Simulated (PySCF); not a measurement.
**Run report: C$_{7}$H$_{5}$NO, NMR shielding calculation**

The run: NMR shielding calculation of C$_{7}$H$_{5}$NO (benzoxazole), SMILES c1ccc2ocnc2c1. Method and program: GIAO PBE0/pcSseg-1 NMR shielding, non-relativistic, gas phase (PySCF 2.14.0).

The geometry comes from this level: GFN2-xTB. Figures and captions count atoms from 1; the log counts them from 0 in places.

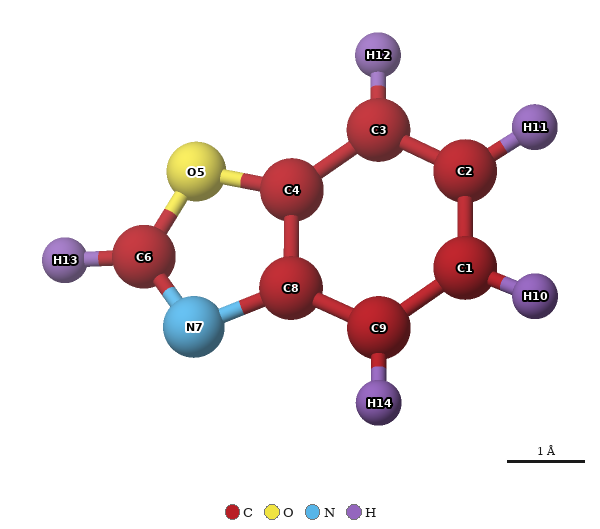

The structure (ball-and-stick view, seen at a tilt; atoms are numbered from 1 in the order of the input). Bond lengths as drawn: C–C 1.38 to 1.41 Å, C–H 1.07 to 1.08 Å, C–N 1.28 to 1.38 Å and C–O 1.35 to 1.36 Å.

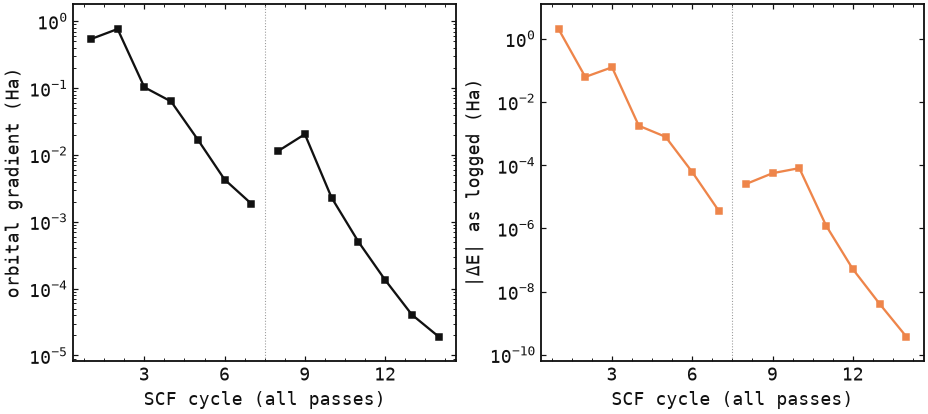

Convergence of the self-consistent field: orbital gradient and size of the energy change against the SCF cycle. The dotted line marks the change from a coarse to the final integration grid. The first 7 cycles use a coarse grid, the final grid takes over at cycle 8, and the field converges after 14 cycles in all.

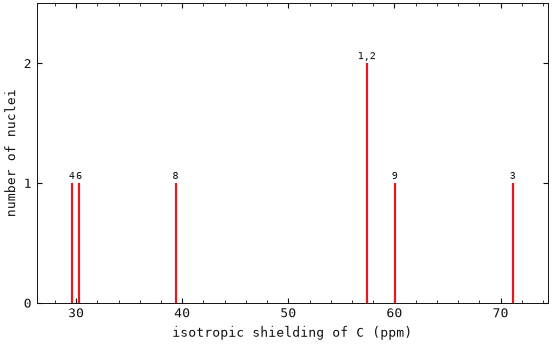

Isotropic shieldings of the carbon nuclei in this fixed geometry, labelled by atom number; shielding grows to the right, so chemical shift grows to the left. The least shielded is C4 (29.6 ppm), the most shielded C3 (71.1 ppm).

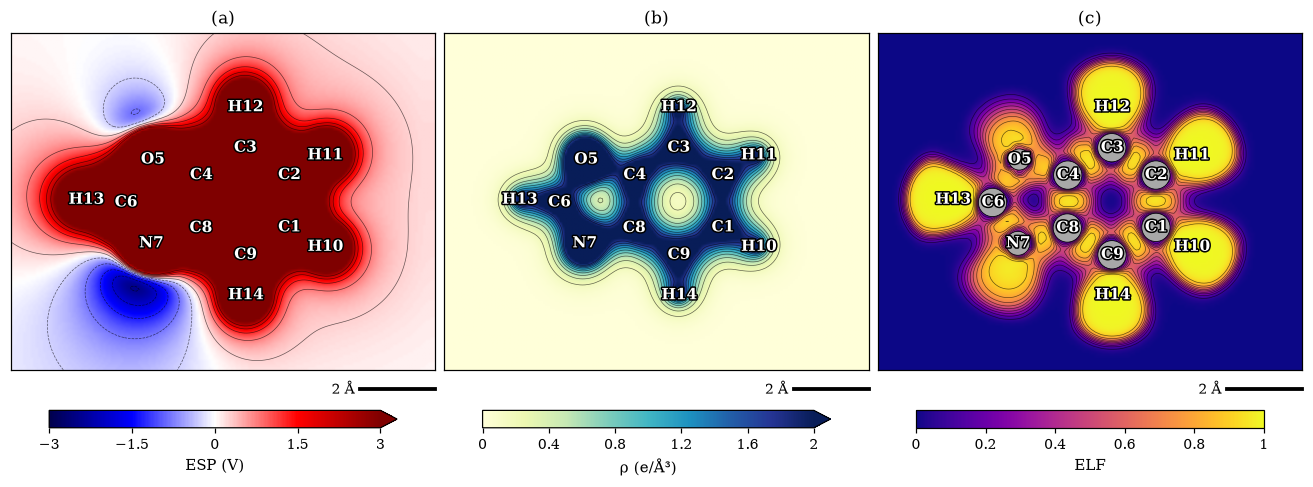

(a) molecular electrostatic potential; (b) electron density; (c) electron localisation function on the molecular plane. Grey discs, where drawn, cover atomic cores. Atoms in the plane: C, O, N and H. C–N (1.28 Å): ρ is about 2.8 e/Å³ halfway; the ELF peaks at about 0.90 between the atoms; a double or triple bond. C–C (1.38 Å): ρ at the midpoint is about 2.1 e/Å³; the ELF peaks at about 0.95 between the atoms, which marks a shared electron pair. C–N (1.38 Å): ρ at the midpoint is about 2.2 e/Å³; the ELF peaks at about 0.90 between the atoms (a shared electron pair).

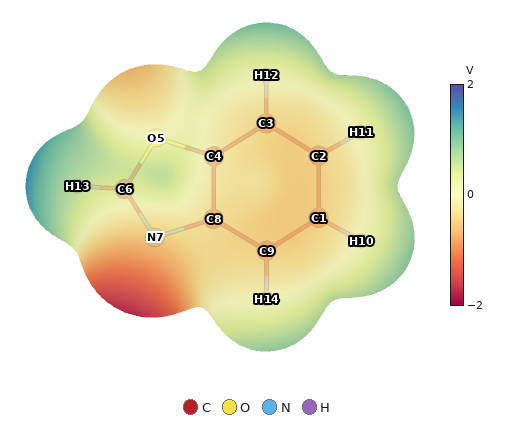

The electrostatic potential painted on the density surface at 0.002 e/bohr³, seen face on; red is negative and blue positive. Its dipole moment is 1.35 D.

The input and output of the run follow.

Input
```
{"job": {"kind": "nmr", "xc": "PBE0", "basis": "pcSseg-1"}, "charge": 0, "multiplicity": 1}
C     -1.725796     0.762148     0.143837
C     -1.774346    -0.632181     0.179999
C     -0.631373    -1.404389     0.089642
C      0.562761    -0.719216    -0.038637
O      1.835758    -1.183431    -0.147034
C      2.584261    -0.066338    -0.243386
N      1.949434     1.047298    -0.210292
C      0.624511     0.689317    -0.077414
C     -0.534942     1.447314     0.014961
H     -2.649301     1.316178     0.219707
H     -2.731859    -1.120220     0.281787
H     -0.662617    -2.481520     0.117820
H      3.646548    -0.179034    -0.339718
H     -0.493717     2.523601    -0.013439
```

The first line tells a small driver script what to run in PySCF; the rest is the geometry in Å.

Command:
```bash
OMP_NUM_THREADS=1 python <driver script> task.json out
```

What the program printed
```
coarse grid: 12856 points
cycle   1  E = -399.0924808416  dE =  2.051e+00  |g| = 5.402e-01  |ddm| = 3.898e+00
cycle   2  E = -399.0300915823  dE =  6.239e-02  |g| = 7.650e-01  |ddm| = 1.086e+00
cycle   3  E = -399.1562544486  dE = -1.262e-01  |g| = 1.029e-01  |ddm| = 6.281e-01
cycle   4  E = -399.1580374849  dE = -1.783e-03  |g| = 6.307e-02  |ddm| = 1.404e-01
cycle   5  E = -399.1588326627  dE = -7.952e-04  |g| = 1.692e-02  |ddm| = 6.147e-02
cycle   6  E = -399.1588932708  dE = -6.061e-05  |g| = 4.284e-03  |ddm| = 1.879e-02
cycle   7  E = -399.1588967759  dE = -3.505e-06  |g| = 1.861e-03  |ddm| = 5.043e-03
final grid: 127520 points
cycle   8  E = -399.2204875103  dE = -2.534e-05  |g| = 1.142e-02  |ddm| = 4.431e-02
cycle   9  E = -399.2204314673  dE =  5.604e-05  |g| = 2.042e-02  |ddm| = 2.402e-02
cycle  10  E = -399.2205125151  dE = -8.105e-05  |g| = 2.292e-03  |ddm| = 1.613e-02
cycle  11  E = -399.2205137525  dE = -1.237e-06  |g| = 5.035e-04  |ddm| = 2.425e-03
cycle  12  E = -399.2205138042  dE = -5.169e-08  |g| = 1.349e-04  |ddm| = 5.162e-04
cycle  13  E = -399.2205138083  dE = -4.128e-09  |g| = 4.077e-05  |ddm| = 1.606e-04
cycle  14  E = -399.2205138087  dE = -3.771e-10  |g| = 1.913e-05  |ddm| = 5.469e-05
converged SCF energy = -399.2205138087

GIAO shielding tensors (ppm)
atom      isotropic    diamagn.    paramagn.     s11        s22        s33       span
  0 C       57.240     254.253    -197.014    -51.296     43.995    179.020    230.316
  1 C       57.550     254.163    -196.613    -49.191     44.069    177.772    226.963
  2 C       71.144     252.587    -181.443     -9.635     46.623    176.443    186.078
  3 C       29.603     262.332    -232.729    -49.278     18.310    119.777    169.055
  4 O       47.328     399.978    -352.649    -83.327     11.086    214.226    297.553
  5 C       30.286     251.668    -221.382    -51.222     58.568     83.511    134.733
  6 N      -21.634     330.347    -351.981   -218.284    -78.450    231.830    450.114
  7 C       39.369     258.900    -219.531    -31.888     12.920    137.076    168.964
  8 C       60.034     250.705    -190.671    -31.918     39.418    172.603    204.521
  9 H       23.963      30.090      -6.127     19.893     25.084     26.910      7.017
 10 H       23.983      30.198      -6.215     19.842     25.189     26.918      7.075
 11 H       23.864      30.287      -6.424     19.133     25.412     27.046      7.913
 12 H       23.802      28.298      -4.495     18.987     25.294     27.125      8.138
 13 H       23.451      30.348      -6.897     19.105     24.517     26.730      7.625
```

Key numbers

```json
{"quantity": "outcome", "value": "converged"}
{"quantity": "total energy", "value": "−399.220514 hartree"}
{"quantity": "HOMO", "value": "−7.12 eV"}
{"quantity": "LUMO", "value": "−0.96 eV"}
{"quantity": "dipole moment", "value": "1.35 D"}
{"quantity": "isotropic shielding, C", "value": "29.6 to 71.1 ppm"}
{"quantity": "isotropic shielding, O", "value": "47.3 ppm"}
{"quantity": "isotropic shielding, N", "value": "−21.6 ppm"}
{"quantity": "isotropic shielding, H", "value": "23.5 to 24.0 ppm"}
{"quantity": "hardware", "value": "1 CPU thread, shared host"}
{"quantity": "wall time", "value": "28 s"}
{"quantity": "peak memory", "value": "0.79 GiB"}
```

Hardware: one thread of Arm Neoverse V2. The machine was shared with other jobs.
